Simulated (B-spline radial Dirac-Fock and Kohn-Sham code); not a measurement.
Ac⁴⁺, configuration [Xe] 4f14 5d10 6s2 6p5. Method: Thomson × f² and Klein–Nishina × S on Dirac–Fock densities, without anomalous dispersion (computed with a radial B-spline solver).

Before looking at the plot, say what to expect. Its caption: Coherent and incoherent photon scattering cross sections against photon energy, computed at the marked points and joined by straight lines.

Coherent scattering falls from 2400 b at 8.05 keV to 5.01 b at 500 keV. Incoherent scattering is largest at 100 keV among the points computed (34.6 b), and it overtakes the coherent part between 100 keV and 500 keV.

Here it is:

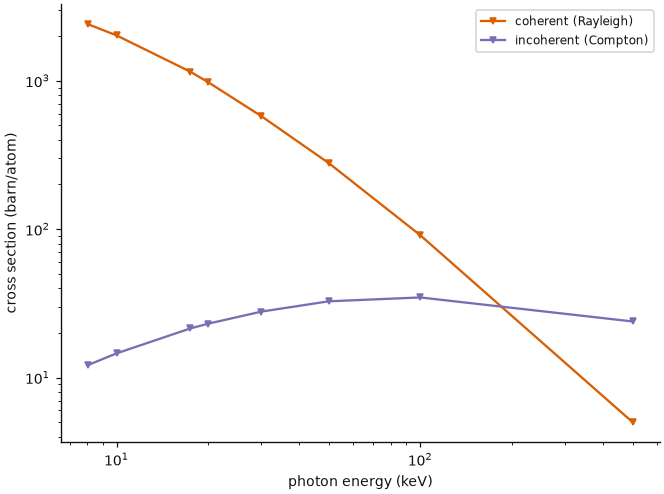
